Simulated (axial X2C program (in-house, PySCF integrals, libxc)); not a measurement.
# Relativistic diatomic calculation for MtF⁺

System: MtF⁺, single determinant with Ω = 7/2.
Method: PBE0, two-component X2C with atomic mean-field Coulomb and Gaunt terms, Mt dyall-cv3z, F dyall-av3z (cores contracted) (axial X2C program (in-house, PySCF integrals, libxc)).

Summary:

| quantity | value |
| --- | --- |
| outcome | converged |
| bond length rₑ | 1.797 Å |
| ωₑ | 818.8 cm⁻¹ |
| energy at the minimum | −43962.95351 hartree |
| depth below the fragments | 2.73 eV |
| hardware | 1 CPU thread, shared host |
| wall time | 11 s |

Notes:

Caveats: 5 of the 10 points asked for were kept.

The input:
```
{"zs": [109, 9], "q": 1, "bas": ["dyall-cv3z", "dyall-av3z"], "levels": ["PBE0", "HF", "B3LYP"], "cc": true, "r0": 1.93, "thr": -2.0, "nmax": 90, "npts": 10, "nst": 2, "ntry": 6}
```

The line is the task of a batch: nuclear charges, charge, bases, the levels to run, a first guess of the distance and further settings. This report covers PBE0 with spin-orbit coupling. The log is that of the reference distance 1.805 Å.

The run was one of a batch that the task file lists, launched with:
```bash
python <driver script> task.json out
```

Output:
```
two-component X2C + atomic mean field  PBE0
basis functions 275  fitting functions 1215  grid points 5075
iter        total energy     max residual
   1     -43960.939075082     2.18e+01
   2     -43962.944734002     2.37e-02
   3     -43962.932144961     4.01e-02
   4     -43962.952232328     9.96e-03
   5     -43962.953376634     2.33e-03
   6     -43962.953464204     3.21e-04
   7     -43962.953466402     1.53e-04
   8     -43962.953466951     6.08e-05
   9     -43962.953467258     3.27e-05
  10     -43962.953467368     7.92e-06
  11     -43962.953467376     1.74e-06
  12     -43962.953467377     7.64e-07
converged
one-electron -59653.56956718  Coulomb 16150.96743299  exact exchange -169.26580255  xc functional -522.22702437  nuclear repulsion 287.60268361  atomic mean-field constant -56.46118988
```

The points of the curve:

```tsv
R (Å)	E (hartree)	dipole (D; origin at the first atom, positive when the second is positive)	highest filled (eV)	lowest empty (eV)
1.697	−43962.943437	−0.49	−15.10	−12.35
1.751	−43962.951581	−0.69	−15.24	−12.59
1.805	−43962.953467	−0.87	−15.36	−12.82
1.868	−43962.950009	−1.06	−15.49	−13.05
1.931	−43962.942423	−1.22	−15.59	−13.26
```

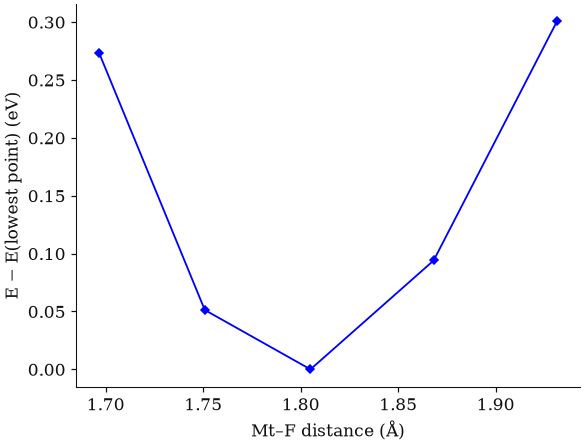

Energy at 5 bond lengths, for one set of occupations held fixed; the line joins the points. A polynomial of degree 3 through 5 points gives rₑ = 1.797 Å, ωₑ = 818.8 cm⁻¹ and Bₑ = 0.2934 cm⁻¹. The minimum lies 2.73 eV below Mt⁺ + F, each computed as one determinant at the same level.

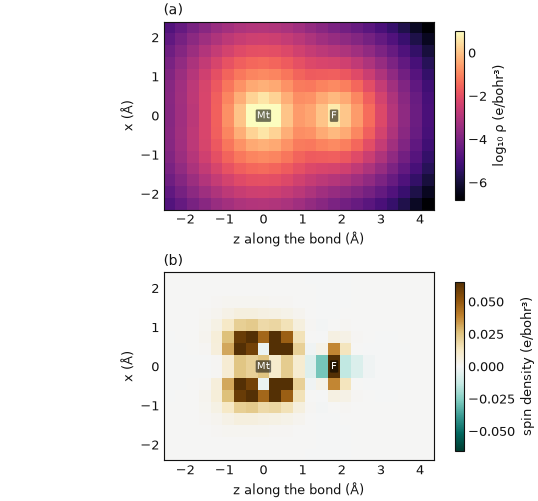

(a) electron density on a logarithmic scale; (b) spin density, in a plane that holds the axis, at 1.80 Å, on points 0.3 Å apart (one half computed, the other mirrored); the structure near the nuclei is finer than these points.

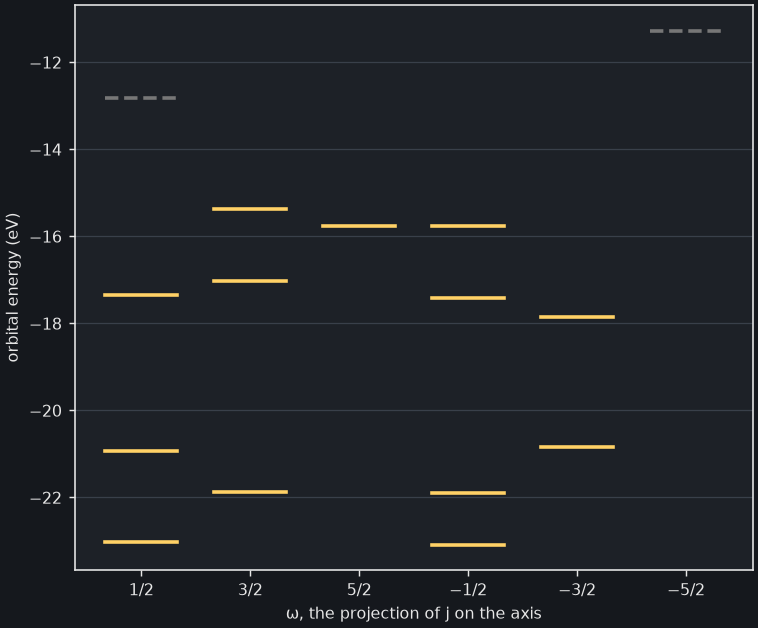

Orbital energies near the frontier at 1.80 Å, filled (solid) and empty (dashed). The highest filled spinor (3/2; 89 % Mt d, 7 % F p) lies at −15.36 eV, the lowest empty one (1/2; 53 % Mt d, 15 % F p) at −12.82 eV.
